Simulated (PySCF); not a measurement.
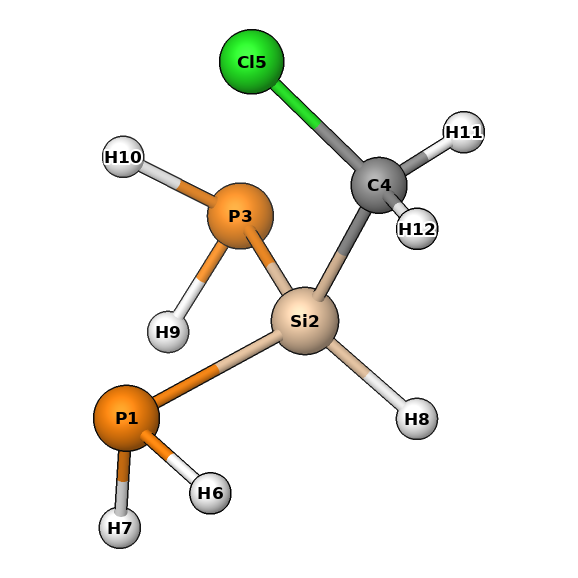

Atoms carry their numbers in the input. The geometry was computed by an optimisation with PBE0-D3(BJ)/def2-SVP. No frequency run is at hand to confirm it as a minimum.

How are the neighbours of atom 1 arranged?

P1 has 3 neighbours (Si2 at 2.26, H6 at 1.43, H7 at 1.43 Å); the arrangement is trigonal pyramidal.

Describe the coordination of atom 4.

C4 has 4 neighbours (Si2 at 1.90, Cl5 at 1.79, H11 at 1.10, H12 at 1.10 Å); the arrangement is tetrahedral.

Describe the coordination of atom 2.

Si2 has 4 neighbours (P1 at 2.26, P3 at 2.26, C4 at 1.90, H8 at 1.50 Å); the arrangement is tetrahedral.

Describe the coordination of atom 3.

P3 has 3 neighbours (Si2 at 2.26, H9 at 1.43, H10 at 1.43 Å); the arrangement is trigonal pyramidal.

What is the dihedral angle P1–Si2–C4–Cl5?

58° in size, that is gauche.

Timing: the PBE0-D3(BJ)/def2-SVP geometry optimisation behind this (12 atoms in its input) took 60 s of wall time on one thread (processor not recorded).
